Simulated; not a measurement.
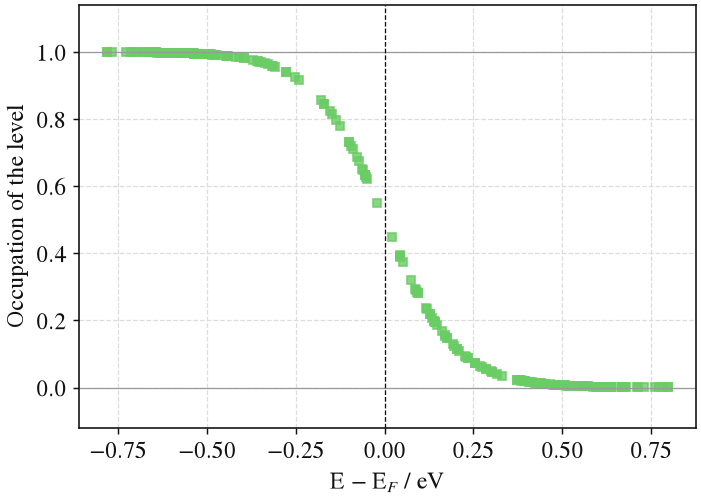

Occupations of the one-electron levels of the k mesh against their energy, from a run on NaEu, space group Pm-3m (No. 221), 2 atoms in the cell, with the program.

**Name the smearing function and its width.**

Fermi-Dirac smearing with a width of 0.1 eV. The occupations stay between 0 and 1 and have long exponential tails; the slope at the Fermi level is 1/(4 × width).

Run time: the run behind this (2 atoms in its input) took 21 s of wall time on one thread of AMD EPYC 9R45 (Zen 5). The host was shared with other jobs. The program was a development build.
